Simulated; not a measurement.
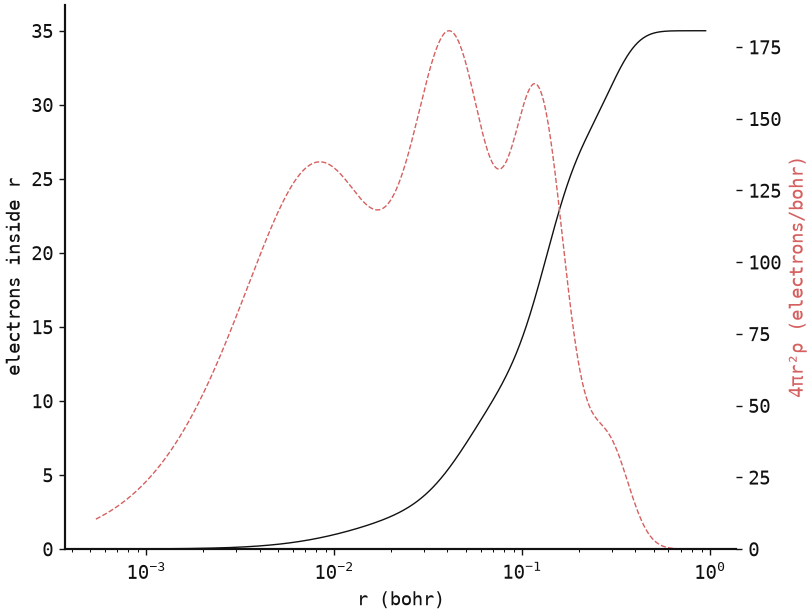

The neptunium ion Np⁵⁸⁺ in the configuration [Ar] 3d10 4s2 4p5 (high spin). Level of theory: scalar-relativistic Kohn-Sham, BLYP, spin-polarised, spherical densities, point nucleus. Computed with the in-house radial solver.

The plot shows the number of electrons inside radius r (solid) and the radial density 4πr²ρ (dashed).

> What does the plot show?

The count levels off at 35 electrons. Half of them lie within 0.120 bohr, 90 % within 0.304 bohr and 99 % within 0.460 bohr. The radial density has minima at 0.0169 and 0.0749 bohr, where the count stands at 1.8 and 10.7; these part the shells that the density resolves.

The run behind this took 0.15 s (wall time) on one thread (processor not recorded).
